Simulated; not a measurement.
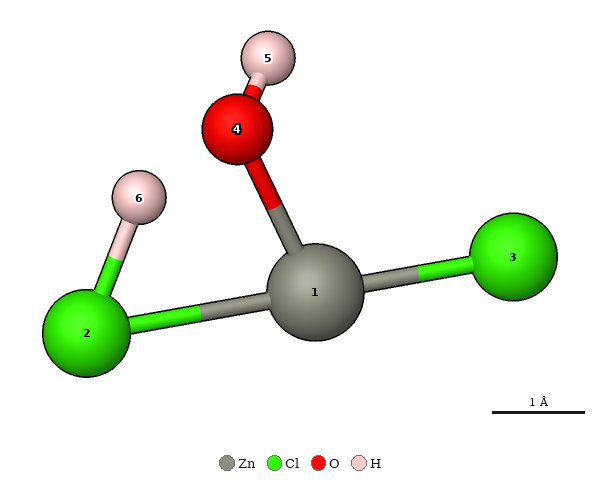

Figure 1. The starting structure (ball-and-stick view, seen at a tilt; atoms are numbered from 1 in the order of the input). Sticks mark near contacts.

# Geometry relaxation, with input and output: ZnH2Cl2O

The run: geometry relaxation of ZnH2Cl2O. Method and program: RHF/def2-SVP.

The input holds or restrains some coordinates. It belongs to a series of runs on one base structure; here: pulled along the bonds that form and break, towards end B. Figures and captions count atoms from 1; the log counts them from 0 in places.

Input file
```yaml
crystal:
  periodic: [false, false, false]
  atoms:
    - { symbol: Zn, position_ang: [0.0, 0.0, 0.0] }
    - { symbol: Cl, position_ang: [0.0, 0.0, 2.59] }
    - { symbol: Cl, position_ang: [0.0, 0.0, -2.24] }
    - { symbol: O, position_ang: [-1.9834, 0.0, 0.659] }
    - { symbol: H, position_ang: [-2.5285, -0.6297, 0.0877] }
    - { symbol: H, position_ang: [-1.4167, 0.0, 1.8346] }
basis:
  gaussian: { orbitals: def2-SVP }
hamiltonian:
  xc: hf
relax:
  f_tol: 0.15
  max_steps: 25
  restrain:
    - { distance: [0, 3], at: 1.79, k: 30.0 }
    - { distance: [5, 1], at: 1.37, k: 30.0 }
    - { distance: [0, 1], at: 3.44, k: 30.0 }
    - { distance: [5, 3], at: 2.21, k: 30.0 }
output:
  orbitals: {}
```

Launched with:
```bash
dft run input.yaml --threads 1 --pin off --max-ram 2048MiB --backend cpu --events-out ev --progress --plain --runs-dir out
```

What the program printed
```
The last accepted step is kept in [file] (removed where the run ends without a failure and the disk answers)
Engine: dft, x86_64-unknown-linux-gnu
Functional definition: HF
  exchange = exact_x
  correlation = 0
912 factors; integrals over basis functions are off by at most 3.4e-4 eV
mean field evaluation 1: about -75434.9845 eV, gradient 3.5e1 eV
mean field evaluation 2: about -75435.1435 eV, gradient 3.5e1 eV
mean field evaluation 4: about -75437.8350 eV, gradient 2.7e0 eV
mean field evaluation 8: about -75437.8666 eV, gradient 1.9e-1 eV
mean field -75437.86685748 eV, -2772.2904733895 hartree, gradient 1.1e-5 eV, S^2 0.000000; 0 other end points of the search recorded, 0 dependent functions left out
the calculation of the forces begins
reference -75437.86685748 eV, -2772.2904733895 hartree; 37, 37 occupied and 54, 54 virtual orbitals, 912 factors
relax step   1: F+E_penalty+E_count = -75437.86685748 eV  Δ(F+E_penalty+E_count) = +0.000e0 eV  max|allowed force component| = 2.417e0 eV/Å  E_restraint = 25.30332723 eV  max|allowed force component, restraints' pulls added| = 2.771e1 eV/Å  Δτ_max = 0.0000 Å  (40 SCF iters, accepted)
  distance Zn 0 - O 3 = 2.0900 Å
  distance H 5 - Cl 1 = 1.6055 Å
  distance Zn 0 - Cl 1 = 2.5900 Å
  distance H 5 - O 3 = 1.3051 Å
these checks for a lower state are left out or cut short: starts, cluster_reference, orbital_swaps, neighbouring_geometries, increment
912 factors; integrals over basis functions are off by at most 5.3e-4 eV
mean field evaluation 16: about -75437.2856 eV, gradient 8.3e-1 eV
mean field -75437.56429745 eV, -2772.2793545137 hartree, gradient 1.4e-5 eV, S^2 0.000000; 0 other end points of the search recorded, 0 dependent functions left out
[... from here on the field's lines of each further geometry are left out, up to the last ...]
relax step   2: F+E_penalty+E_count = -75437.56429745 eV  Δ(F+E_penalty+E_count) = +3.026e-1 eV  max|allowed force component| = 2.208e0 eV/Å  E_restraint = 9.61408549 eV  max|allowed force component, restraints' pulls added| = 1.873e1 eV/Å  Δτ_max = 0.1966 Å  (38 SCF iters, accepted)
relax step   3: F+E_penalty+E_count = -75437.62508113 eV  Δ(F+E_penalty+E_count) = -6.078e-2 eV  max|allowed force component| = 2.464e0 eV/Å  E_restraint = 2.33654551 eV  max|allowed force component, restraints' pulls added| = 8.473e0 eV/Å  Δτ_max = 0.1947 Å  (37 SCF iters, accepted)
relax step   4: F+E_penalty+E_count = -75437.94531175 eV  Δ(F+E_penalty+E_count) = -3.202e-1 eV  max|allowed force component| = 1.360e0 eV/Å  E_restraint = 0.09866804 eV  max|allowed force component, restraints' pulls added| = 1.602e0 eV/Å  Δτ_max = 0.1945 Å  (37 SCF iters, accepted)
relax step   5: F+E_penalty+E_count = -75438.27792210 eV  Δ(F+E_penalty+E_count) = -3.326e-1 eV  max|allowed force component| = 1.289e0 eV/Å  E_restraint = 0.04257629 eV  max|allowed force component, restraints' pulls added| = 9.917e-1 eV/Å  Δτ_max = 0.1992 Å  (37 SCF iters, accepted)
relax step   6: F+E_penalty+E_count = -75438.42821293 eV  Δ(F+E_penalty+E_count) = -1.503e-1 eV  max|allowed force component| = 1.669e0 eV/Å  E_restraint = 0.01955871 eV  max|allowed force component, restraints' pulls added| = 8.889e-1 eV/Å  Δτ_max = 0.1950 Å  (37 SCF iters, accepted)
relax step   7: F+E_penalty+E_count = -75438.52417819 eV  Δ(F+E_penalty+E_count) = -9.597e-2 eV  max|allowed force component| = 1.560e0 eV/Å  E_restraint = 0.02051820 eV  max|allowed force component, restraints' pulls added| = 5.481e-1 eV/Å  Δτ_max = 0.2000 Å  (37 SCF iters, accepted)
relax step   8: F+E_penalty+E_count = -75438.56810867 eV  Δ(F+E_penalty+E_count) = -4.393e-2 eV  max|allowed force component| = 1.404e0 eV/Å  E_restraint = 0.02838634 eV  max|allowed force component, restraints' pulls added| = 3.527e-1 eV/Å  Δτ_max = 0.1915 Å  (37 SCF iters, accepted)
relax step   9: F+E_penalty+E_count = -75438.58700563 eV  Δ(F+E_penalty+E_count) = -1.890e-2 eV  max|allowed force component| = 1.377e0 eV/Å  E_restraint = 0.02923566 eV  max|allowed force component, restraints' pulls added| = 3.166e-1 eV/Å  Δτ_max = 0.0987 Å  (38 SCF iters, accepted)
the calculation of the forces begins
reference -75438.59124804 eV, -2772.3170942517 hartree; 37, 37 occupied and 54, 54 virtual orbitals, 912 factors
relax step  10: F+E_penalty+E_count = -75438.59124804 eV  Δ(F+E_penalty+E_count) = -4.242e-3 eV  max|allowed force component| = 1.337e0 eV/Å  E_restraint = 0.03147609 eV  max|allowed force component, restraints' pulls added| = 2.311e-2 eV/Å  Δτ_max = 0.0347 Å  (38 SCF iters, accepted)
  distance Zn 0 - O 3 = 1.7909 Å
  distance H 5 - Cl 1 = 1.3247 Å
  distance Zn 0 - Cl 1 = 3.4366 Å
  distance H 5 - O 3 = 2.2041 Å
912 factors; integrals over basis functions are off by at most 1.1e-3 eV
mean field evaluation 96: about -75438.3024 eV, gradient 1.1e0 eV
```

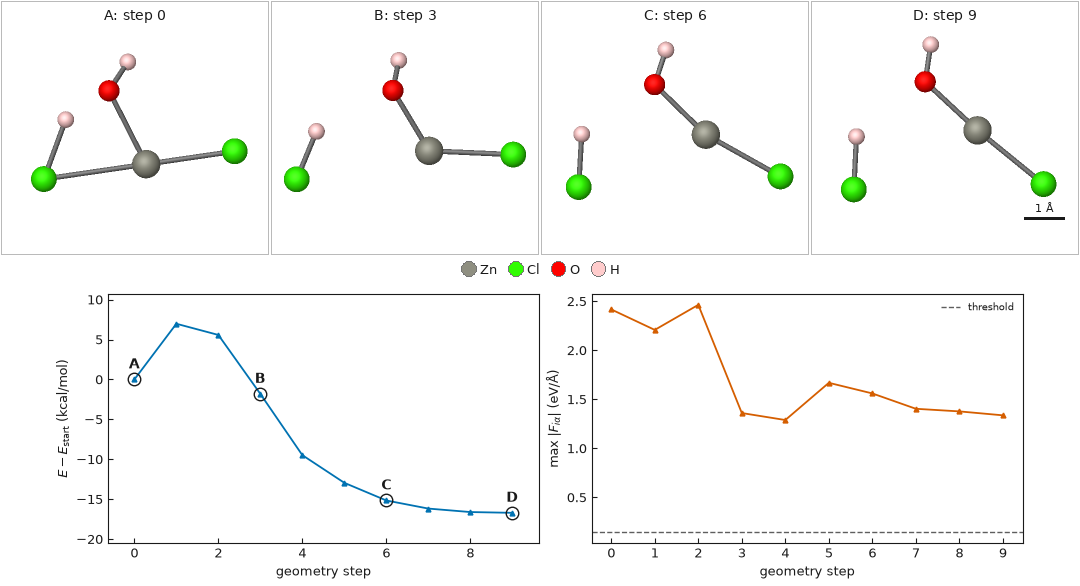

Figure 2. Frames of the restrained relaxation (ball-and-stick view, seen at a tilt) above the curves, on which the letters mark them (the first geometry is step 0 here and step 1 in the log).

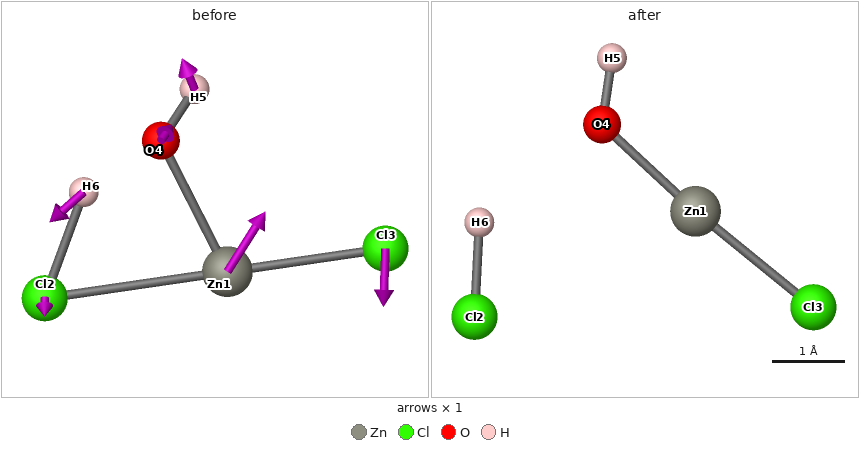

Figure 3. Before (left) and after (right) the restrained relaxation, at one scale (ball-and-stick view, seen at a tilt). The pink arrows give the displacements, at true length. Zn1 moves most after the best rigid fit: 1.00 Å. By element the largest moves are Zn 1.00 Å, Cl 0.82 Å, H 0.65 Å, O 0.38 Å. Among the contacts that change: Zn1–Cl2 2.590 → 3.437 Å, Zn1–O4 2.090 → 1.791 Å, Cl2–H6 1.606 → 1.325 Å, Zn1–Cl3 2.240 → 2.133 Å. Bonds break: Zn1–Cl2 (2.59 → 3.44 Å). Among the angles that change: Cl3–Zn1–O4 108.4° → 176.2°, Zn1–O4–H5 109.5° → 124.2°. After 9 geometry steps the energy has fallen by 16.7 kcal/mol. Largest force component: 2.4 eV/Å at the start, 1.3 eV/Å at the end. (Atoms are counted from 1 in the order of the input.)

```
mean field -75438.59124804 eV, -2772.3170942517 hartree, gradient 1.1e-5 eV, S^2 0.000000; 1 other end points of the search recorded, 0 dependent functions left out
the calculation of the forces begins
reference -75438.59124804 eV, -2772.3170942517 hartree; 37, 37 occupied and 54, 54 virtual orbitals, 912 factors
Total energy: -75438.59124804 eV, -2772.3170942517 hartree
Atom 0 at    -0.751748    -0.087360    -0.650083 Å, force     0.058062     0.010235     0.074310 eV/Å
Atom 1 at     0.225002     0.150232     2.636227 Å, force    -1.337104    -0.217231    -0.368107 eV/Å
Atom 2 at     0.811023     0.124957    -2.085793 Å, force    -0.007283    -0.000608     0.006246 eV/Å
Atom 3 at    -2.139229    -0.276933     0.466323 Å, force     0.081594     0.015731     0.194550 eV/Å
Atom 4 at    -3.016883    -0.483503     0.190996 Å, force    -0.010569     0.000126    -0.010878 eV/Å
Atom 5 at    -1.056765    -0.057093     2.373631 Å, force     1.215301     0.191747     0.103879 eV/Å
Dipole moment:    -0.663304    -0.128922    -0.068824 e Å
```

Trajectory as extended XYZ (Å, eV, eV/Å), 10 frames, from step=1 to step=10
```
6
Properties=species:S:1:pos:R:3:forces:R:3 step=1 energy=-75437.86686
Zn    0.0000    0.0000    0.0000   -1.7347   0.1959   0.1502
Cl    0.0000    0.0000    2.5900   -0.0684   0.0988  -1.1537
Cl    0.0000    0.0000   -2.2400    0.4625  -0.0660   1.0423
O    -1.9834    0.0000    0.6590    1.0809  -1.2132  -0.4187
H    -2.5285   -0.6297    0.0877    1.3572   1.6785   2.4173
H    -1.4167    0.0000    1.8346   -1.0975  -0.6941  -2.0373
6
Properties=species:S:1:pos:R:3:forces:R:3 step=2 energy=-75437.56430
Zn   -0.0940    0.0026   -0.1684   -2.2082   0.0897   1.4362
Cl   -0.0386    0.0015    2.7827   -1.9176   0.0310  -1.9044
Cl    0.0063   -0.0011   -2.2625    0.7572  -0.0439  -1.0417
O    -1.9523    0.0081    0.5025    1.4938  -0.5909   0.6883
H    -2.5361   -0.6345    0.0879    0.4820   0.6383   0.5096
H    -1.3139   -0.0063    1.9891    1.3927  -0.1243   0.3120
6
Properties=species:S:1:pos:R:3:forces:R:3 step=3 energy=-75437.62508
Zn   -0.1766    0.0029   -0.2731   -1.9151   0.0139   2.0284
Cl   -0.0671    0.0014    2.8957   -1.5393  -0.0026  -1.3543
Cl    0.0214   -0.0021   -2.2954    1.0995  -0.0261  -2.4638
O    -1.9379    0.0144    0.3653    1.3736   0.3873   1.3695
H    -2.5393   -0.6396    0.0745   -0.3491  -0.3969  -0.2957
H    -1.2290   -0.0066    2.1644    1.3304   0.0243   0.7160
6
Properties=species:S:1:pos:R:3:forces:R:3 step=4 energy=-75437.94531
Zn   -0.2884    0.0072   -0.3702   -0.5243   0.0152  -0.1538
Cl   -0.0591   -0.0006    3.0165   -0.7037  -0.0017  -0.6538
Cl    0.1159   -0.0024   -2.4396    0.8626  -0.0131  -0.7323
O    -1.9446    0.0161    0.3117   -0.1209   0.0307   1.3604
H    -2.5614   -0.6492    0.0579   -0.0844  -0.0550  -0.0947
H    -1.1911   -0.0008    2.3551    0.5707   0.0240   0.2742
6
Properties=species:S:1:pos:R:3:forces:R:3 step=5 energy=-75438.27792
Zn   -0.4117   -0.0080   -0.4634   -0.6100  -0.0038   0.0226
Cl    0.0329    0.0263    2.9261   -1.2892   0.0139  -0.6063
Cl    0.3128    0.0262   -2.4505    0.6014   0.0238  -0.3564
O    -1.9775   -0.0830    0.4243   -0.3472  -0.3926   0.3972
H    -2.6694   -0.6050    0.0235    0.3968   0.3833   0.2963
H    -1.2156    0.0137    2.4713    1.2481  -0.0245   0.2466
6
Properties=species:S:1:pos:R:3:forces:R:3 step=6 energy=-75438.42821
Zn   -0.5534   -0.0171   -0.5426   -0.0310   0.0151  -0.4126
Cl    0.1006    0.0492    2.8503   -1.6687  -0.0112  -0.5067
Cl    0.5049    0.0500   -2.4266    0.0454   0.0146   0.4068
O    -2.0295   -0.1529    0.4827    0.1990  -0.0198   0.1768
H    -2.7527   -0.5720    0.0441   -0.1952   0.0084   0.1408
H    -1.1984    0.0130    2.5234    1.6505  -0.0071   0.1949
6
Properties=species:S:1:pos:R:3:forces:R:3 step=7 energy=-75438.52418
Zn   -0.6657   -0.0156   -0.5925    0.2068   0.0040  -0.2086
Cl    0.1616    0.0812    2.7511   -1.5603  -0.0900  -0.4025
Cl    0.6505    0.0636   -2.2902   -0.0457   0.0233   0.2488
O    -2.0861   -0.1799    0.4939    0.0041  -0.0497   0.0393
H    -2.8475   -0.5642    0.0866   -0.1168   0.0372   0.2050
H    -1.1415   -0.0148    2.4825    1.5120   0.0751   0.1180
6
Properties=species:S:1:pos:R:3:forces:R:3 step=8 energy=-75438.56811
Zn   -0.7466   -0.0770   -0.6392    0.4067   0.1134  -0.1507
Cl    0.2118    0.1282    2.6620   -1.4039  -0.1997  -0.3286
Cl    0.7769    0.1065   -2.1530   -0.2326  -0.0428   0.2505
O    -2.1349   -0.2004    0.4897   -0.3495  -0.2252  -0.1372
H    -2.9533   -0.5362    0.1407    0.2592   0.1653   0.2975
H    -1.0825   -0.0509    2.4311    1.3199   0.1890   0.0684
6
Properties=species:S:1:pos:R:3:forces:R:3 step=9 energy=-75438.58701
Zn   -0.7519   -0.0780   -0.6560    0.0555   0.0038   0.0500
Cl    0.2229    0.1360    2.6332   -1.3771  -0.1965  -0.3714
Cl    0.8226    0.1216   -2.0887   -0.0686  -0.0077   0.0614
O    -2.1447   -0.2510    0.4585    0.3304   0.0854   0.2652
H    -3.0138   -0.5093    0.2139   -0.2015  -0.0598  -0.1086
H    -1.0638   -0.0489    2.3704    1.2613   0.1748   0.1033
6
Properties=species:S:1:pos:R:3:forces:R:3 step=10 energy=-75438.59125
Zn   -0.7517   -0.0874   -0.6501    0.0581   0.0102   0.0743
Cl    0.2250    0.1502    2.6362   -1.3371  -0.2172  -0.3681
Cl    0.8110    0.1250   -2.0858   -0.0073  -0.0006   0.0062
O    -2.1392   -0.2769    0.4663    0.0816   0.0157   0.1946
H    -3.0169   -0.4835    0.1910   -0.0106   0.0001  -0.0109
H    -1.0568   -0.0571    2.3736    1.2153   0.1917   0.1039
```

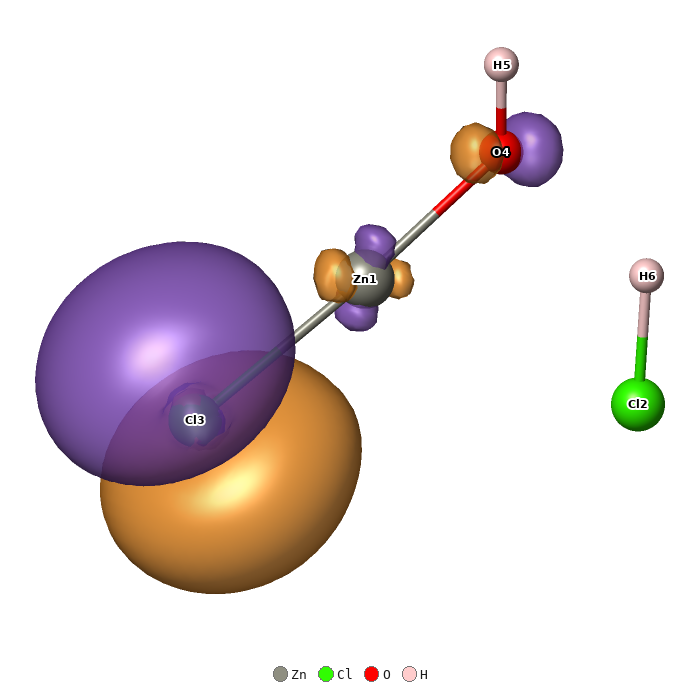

Figure 4. The HOMO at ±0.1 Å⁻³ᐟ² (orange and purple are the two phases), seen at an oblique angle. Its energy is −11.89 eV.

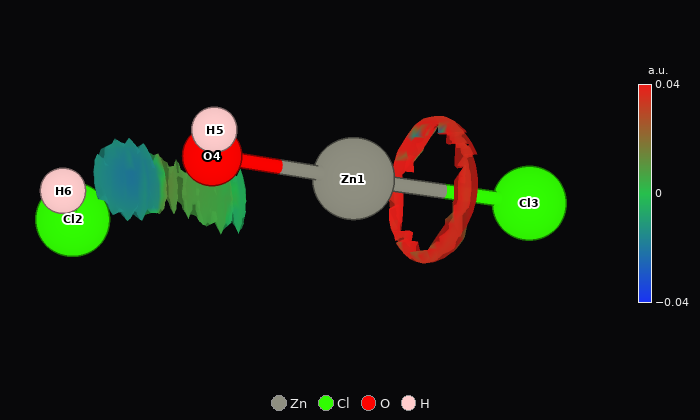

Figure 5. Non-covalent interaction (NCI) plot: the surface where the reduced density gradient is 0.6, for densities under 0.05 a.u., coloured by sign(λ₂)ρ; seen from the side.

Results in brief

- outcome: converged under the restraints of the input
- total energy: −75438.5912 eV
- mean-field energy: −75438.5912 eV
- largest force (length of the vector) at the end, held atoms and coordinates included: 1.404 eV/Å
- hardware: 1 thread of Intel Xeon @ 2.50GHz (Skylake/Cascade Lake), 32 GiB of memory available, shared host
- wall time: 32 s
- peak memory: 0.21 GiB
